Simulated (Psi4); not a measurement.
**CH7BNSi: single-point calculation**

System: CH7BNSi, multiplicity 2.
Method: B3LYP/def2-SVP, UKS, dispersion D3(BJ) (Psi4 1.11).

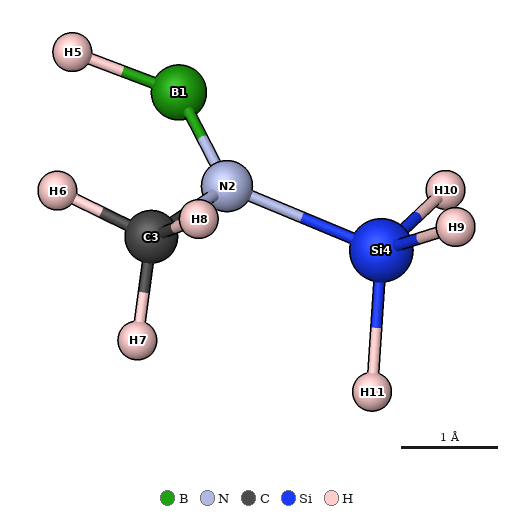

**Figure 1.** The structure as given in the input (ball-and-stick view, seen at a tilt; atoms are numbered from 1 in the order of the input). Bond lengths as drawn: B–H 1.20 Å, B–N 1.40 Å, C–H 1.09 Å, C–N 1.46 Å, H–Si 1.48 to 1.49 Å and N–Si 1.75 Å.

### Key numbers

```json
{"quantity": "outcome", "value": "converged"}
{"quantity": "total energy", "value": "−411.231423 hartree"}
{"quantity": "dispersion energy", "value": "−0.015038 hartree"}
{"quantity": "basis functions", "value": "95"}
{"quantity": "⟨S²⟩", "value": "0.752"}
{"quantity": "dipole moment", "value": "1.97 D"}
{"quantity": "hardware", "value": "1 thread of AMD EPYC (Zen 3), 176 GiB of memory available, shared host"}
{"quantity": "wall time", "value": "23 s"}
{"quantity": "peak memory", "value": "0.8 GiB"}
```

### Input file (ch7bnsi.dat)
```
memory 1600 MB

molecule m {
  0 2
  B
  N 1 R2
  C 2 R3 1 A3
  Si 2 R4 1 A4 3 D4
  H 1 R5 2 A5 3 D5
  H 3 R6 2 A6 1 D6
  H 3 R7 6 A7 2 D7
  H 3 R8 6 A8 7 D8
  H 4 R9 2 A9 1 D9
  H 4 R10 9 A10 2 D10
  H 4 R11 10 A11 9 D11

  R2 = 1.395588
  R3 = 1.458351
  A3 = 121.88374
  R4 = 1.750671
  A4 = 122.36054
  D4 = -179.98118
  R5 = 1.1997
  A5 = 119.27748
  D5 = -0.00153
  R6 = 1.089963
  A6 = 109.7703
  D6 = 0.06547
  R7 = 1.094762
  A7 = 108.48573
  D7 = -121.60435
  R8 = 1.094859
  A8 = 108.48232
  D8 = -116.79894
  R9 = 1.488353
  A9 = 109.33167
  D9 = 121.2125
  R10 = 1.47866
  A10 = 110.63782
  D10 = 120.46304
  R11 = 1.488276
  A11 = 110.63701
  D11 = -119.07684
  symmetry c1
}

set {
  reference uks
}

energy("b3lyp-d3bj2b/def2-SVP")
```

Run as:
```bash
psi4 -n 1 ch7bnsi.dat ch7bnsi.out
```

### What the program printed
```
Psi4 1.11 release

   => Loading Basis Set <=

    Name: DEF2-SVP
    Role: ORBITAL
    Keyword: BASIS

   => B3LYP-D3(BJ): Empirical Dispersion <=

        s6 =       1.000000
        s8 =       1.988900
        a1 =       0.398100
        a2 =       4.421100

         ---------------------------------------------------------
                                   SCF
                              UKS Reference
                        1 Threads,   1525 MiB Core
         ---------------------------------------------------------

  ==> Geometry <==

    Molecular point group: c1
    Full point group: C1

    Geometry (in Angstrom), charge = 0, multiplicity = 2:

       Center              X                  Y                   Z               Mass
    ------------   -----------------  -----------------  -----------------  -----------------
         B            0.000217264660    -0.366626144161    -1.738710296414    11.009305360000
         N            0.000217264660    -0.366626144161    -0.343122296414    14.003074004430
         C            0.000217264660    -1.604943506700     0.427174885741    12.000000000000
         SI          -0.000268473631     1.112159885083     0.593915906655    27.976926534650
         H            0.000245208636    -1.413078332439    -2.325411163012     1.007825032230
         H            0.001389316834    -2.459778201400    -0.249046684751     1.007825032230
         H            0.883918761738    -1.669744948298     1.070118331057     1.007825032230
         H           -0.884819793018    -1.670800286040     1.068336738187     1.007825032230
         H           -1.201423495376     1.138395608608     1.472399232141     1.007825032230
         H            0.000470957350     2.272438038277    -0.322702583265     1.007825032230
         H            1.199692747149     1.138116425010     1.473907258222     1.007825032230

  Running in c1 symmetry.

  Rotational constants: A =      0.32181  B =      0.15860  C =      0.11260 [cm^-1]
  Rotational constants: A =   9647.74620  B =   4754.63789  C =   3375.68559 [MHz]
  Nuclear repulsion =  152.834559571659781

  Charge       = 0
  Multiplicity = 2
  Electrons    = 39
  Nalpha       = 20
  Nbeta        = 19

  ==> Algorithm <==

  SCF Algorithm Type is DF.
  DIIS enabled.
  MOM disabled.
  Fractional occupation disabled.
  Guess Type is SAD.
  Energy threshold   = 1.00e-06
  Density threshold  = 1.00e-06
  Integral threshold = 1.00e-12

  ==> Primary Basis <==

  Basis Set: DEF2-SVP
    Blend: DEF2-SVP
    Number of shells: 47
    Number of basis functions: 95
    Number of Cartesian functions: 99
    Spherical Harmonics?: true
    Max angular momentum: 2

  ==> DFT Potential <==

   => LibXC <=

    Version 7.1.2

   => Composite Functional: B3LYP-D3BJ2B <=

    B3LYP-d3bj2b Hyb-GGA Exchange-Correlation Functional

    Deriv               =              1
    GGA                 =           TRUE
    Meta                =          FALSE

    Exchange Hybrid     =           TRUE
    MP2 Hybrid          =          FALSE

   => Exchange Functionals <=

    0.0800   Slater exchange
    0.7200         Becke 88

   => Exact (HF) Exchange <=

    0.2000               HF

   => Correlation Functionals <=

    0.1900   Vosko, Wilk & Nusair (VWN5_RPA)
    0.8100   Lee, Yang & Parr

   => LibXC Density Thresholds  <==

    XC_HYB_GGA_XC_B3LYP:  1.00E-15

   => Molecular Quadrature <=

    Radial Scheme          =       TREUTLER
    Pruning Scheme         =           NONE
    Nuclear Scheme         =       TREUTLER

    Blocking Scheme        =         OCTREE
    BS radius alpha        =              1
    Pruning alpha          =              1
    Radial Points          =             75
    Spherical Points       =            302
    Total Points           =         235802
    Total Blocks           =           1800
    Max Points             =            256
    Max Functions          =             95
    Weights Tolerance      =       1.00E-15

   => Loading Basis Set <=

    Name: (DEF2-SVP AUX)
    Role: JKFIT
    Keyword: DF_BASIS_SCF

  ==> Integral Setup <==

  DFHelper Memory: AOs need 0.036 GiB; user supplied 0.583 GiB.
  SCF_SUBTYPE=INCORE selected. In-core MEM_DF algorithm will be used.
  Using in-core AOs.

  ==> MemDFJK: Density-Fitted J/K Matrices <==

    J tasked:                   Yes
    K tasked:                   Yes
    wK tasked:                   No
    Memory [MiB]:               596
    Algorithm:                 Core
    Schwarz Cutoff:           1E-12
    Mask sparsity (%):       0.9529
    Fitting Condition:        1E-10

   => Auxiliary Basis Set <=

  Basis Set: (DEF2-SVP AUX)
    Blend: DEF2-UNIVERSAL-JKFIT
    Number of shells: 155
    Number of basis functions: 481
    Number of Cartesian functions: 566
    Spherical Harmonics?: true
    Max angular momentum: 4

  Cached 100.0% of DFT collocation blocks in 0.535 [GiB].

  Minimum eigenvalue in the overlap matrix is 7.1334078714E-03.
  Reciprocal condition number of the overlap matrix is 1.1974649501E-03.
    Using symmetric orthogonalization.

  ==> Pre-Iterations <==

  SCF Guess: Superposition of Atomic Densities via on-the-fly atomic UHF (no occupation information).

   -------------------------
    Irrep   Nso     Nmo
   -------------------------
     A         95      95
   -------------------------
    Total      95      95
   -------------------------

  ==> Iterations <==

                           Total Energy        Delta E     RMS |[F,P]|

   @DF-UKS iter SAD:  -410.64623547821685   -4.10646e+02   0.00000e+00
   @DF-UKS iter   1:  -410.94723959468780   -3.01004e-01   7.75911e-03 ADIIS/DIIS
   @DF-UKS iter   2:  -410.44325072155414    5.03989e-01   1.28295e-02 ADIIS/DIIS
   @DF-UKS iter   3:  -411.21883190803737   -7.75581e-01   1.63879e-03 ADIIS/DIIS
   @DF-UKS iter   4:  -411.22975927853150   -1.09274e-02   6.05874e-04 ADIIS/DIIS
   @DF-UKS iter   5:  -411.23131751478093   -1.55824e-03   1.48327e-04 ADIIS/DIIS
   @DF-UKS iter   6:  -411.23141651392348   -9.89991e-05   3.16232e-05 DIIS
   @DF-UKS iter   7:  -411.23142261119347   -6.09727e-06   5.78167e-06 DIIS
   @DF-UKS iter   8:  -411.23142294972854   -3.38535e-07   2.36344e-06 DIIS
   @DF-UKS iter   9:  -411.23142302496342   -7.52349e-08   8.10588e-07 DIIS
  Energy and wave function converged.

  ==> Post-Iterations <==

   Electrons on quadrature grid:
      Nalpha   =   20.0000097456 ; deviation = 9.746e-06
      Nbeta    =   19.0000115053 ; deviation = 1.151e-05
      Ntotal   =   39.0000212510 ; deviation = 2.125e-05

   @Spin Contamination Metric:   2.476063782E-03
   @S^2 Expected:                7.500000000E-01
   @S^2 Observed:                7.524760638E-01
   @S   Expected:                5.000000000E-01
   @S   Observed:                5.000000000E-01

    Orbital Energies [Eh]
    ---------------------

    Alpha Occupied:

       1A    -66.132804     2A    -14.333399     3A    -10.228570
       4A     -6.769013     5A     -5.300910     6A     -3.663517
       7A     -3.662153     8A     -3.661925     9A     -0.892761
      10A     -0.682147    11A     -0.568530    12A     -0.499884
      13A     -0.454129    14A     -0.450608    15A     -0.404237
      16A     -0.360097    17A     -0.357772    18A     -0.353533
      19A     -0.287855    20A     -0.192627

    Alpha Virtual:

      21A     -0.010380    22A      0.024968    23A      0.058764
      24A      0.071925    25A      0.081163    26A      0.103739
      27A      0.116015    28A      0.123858    29A      0.160534
      30A      0.178227    31A      0.225026    32A      0.236014
      33A      0.276173    34A      0.294904    35A      0.314610
      36A      0.327272    37A      0.332816    38A      0.423354
      39A      0.443508    40A      0.458811    41A      0.483560
      42A      0.496006    43A      0.524087    44A      0.527253
      45A      0.573639    46A      0.615830    47A      0.628484
      48A      0.649232    49A      0.655512    50A      0.663629
      51A      0.707847    52A      0.794931    53A      0.860106
      54A      0.868035    55A      0.912343    56A      0.913038
      57A      0.953686    58A      0.987448    59A      1.002544
      60A      1.087783    61A      1.154289    62A      1.241278
      63A      1.315673    64A      1.367707    65A      1.378481
      66A      1.510934    67A      1.521018    68A      1.558664
      69A      1.576390    70A      1.662186    71A      1.676680
      72A      1.701615    73A      1.711136    74A      1.745241
      75A      1.786776    76A      1.793378    77A      1.818339
      78A      1.857811    79A      1.926975    80A      1.961722
      81A      1.999180    82A      2.164725    83A      2.173700
      84A      2.197537    85A      2.272181    86A      2.350925
      87A      2.385862    88A      2.511167    89A      2.627707
      90A      2.675770    91A      2.677680    92A      2.852629
      93A      2.917173    94A      2.993245    95A      3.023923

    Beta Occupied:

       1A    -66.132720     2A    -14.333445     3A    -10.227482
       4A     -6.757551     5A     -5.300788     6A     -3.663390
       7A     -3.662044     8A     -3.661850     9A     -0.890737
      10A     -0.679014    11A     -0.565116    12A     -0.493937
      13A     -0.454045    14A     -0.446225    15A     -0.394566
      16A     -0.359873    17A     -0.354562    18A     -0.349029
      19A     -0.286831

    Beta Virtual:

      20A     -0.046127    21A      0.008327    22A      0.026232
      23A      0.060097    24A      0.071564    25A      0.081681
      26A      0.105113    27A      0.121334    28A      0.124364
      29A      0.164476    30A      0.182635    31A      0.238365
      32A      0.251103    33A      0.277216    34A      0.299896
      35A      0.326676    36A      0.338088    37A      0.344984
      38A      0.439786    39A      0.449624    40A      0.459970
      41A      0.485411    42A      0.507805    43A      0.524460
      44A      0.529048    45A      0.575661    46A      0.617480
      47A      0.631570    48A      0.650929    49A      0.658215
      50A      0.669879    51A      0.721194    52A      0.800688
      53A      0.868564    54A      0.869158    55A      0.912686
      56A      0.914717    57A      0.958608    58A      1.009499
      59A      1.012500    60A      1.122576    61A      1.170841
      62A      1.265138    63A      1.319347    64A      1.368067
      65A      1.388088    66A      1.511345    67A      1.522083
      68A      1.564198    69A      1.583679    70A      1.664357
      71A      1.699088    72A      1.703762    73A      1.711544
      74A      1.746490    75A      1.793403    76A      1.795674
      77A      1.819263    78A      1.864669    79A      1.945388
      80A      1.969870    81A      2.000583    82A      2.165073
      83A      2.175327    84A      2.197904    85A      2.272869
      86A      2.353244    87A      2.387302    88A      2.521698
      89A      2.632610    90A      2.676897    91A      2.680404
      92A      2.854780    93A      2.918438    94A      2.995446
      95A      3.030638

    Final Occupation by Irrep:
              A
    DOCC [    19 ]
    SOCC [     1 ]
    NA   [    20 ]
    NB   [    19 ]

  @DF-UKS Final Energy:  -411.23142302496342

   => Energetics <=

    Nuclear Repulsion Energy =            152.8345595716597813
    One-Electron Energy =                -866.7583931658198253
    Two-Electron Energy =                 334.9475382001590447
    DFT Exchange-Correlation Energy =     -32.2400899899752602
    Empirical Dispersion Energy =          -0.0150376409872172
    VV10 Nonlocal Energy =                  0.0000000000000000
    Total Energy =                       -411.2314230249634193

  UHF NO Occupations:
  HONO-2 :   18  A 1.9996711
  HONO-1 :   19  A 1.9992156
  HONO-0 :   20  A 1.0000000
  LUNO+0 :   21  A 0.0007844
  LUNO+1 :   22  A 0.0003289
  LUNO+2 :   23  A 0.0000807
  LUNO+3 :   24  A 0.0000313

Computation Completed

Properties will be evaluated at   0.000000,   0.000000,   0.000000 [a0]

Properties computed using the SCF density matrix

 Multipole Moments:

 ------------------------------------------------------------------------------------
     Multipole            Electronic (a.u.)      Nuclear  (a.u.)        Total (a.u.)
 ------------------------------------------------------------------------------------

 L = 1.  Multiply by 2.5417464519 to convert [e a0] to [Debye]
 Dipole X            :          0.0007127           -0.0007071            0.0000057
 Dipole Y            :          1.8103019           -2.1228958           -0.3125938
 Dipole Z            :         -3.0128857            3.7228844            0.7099987
 Magnitude           :                                                    0.7757661

 ------------------------------------------------------------------------------------

	total time  =         20 seconds =       0.33 minutes

    Psi4 run time: 0:00:20.34
```
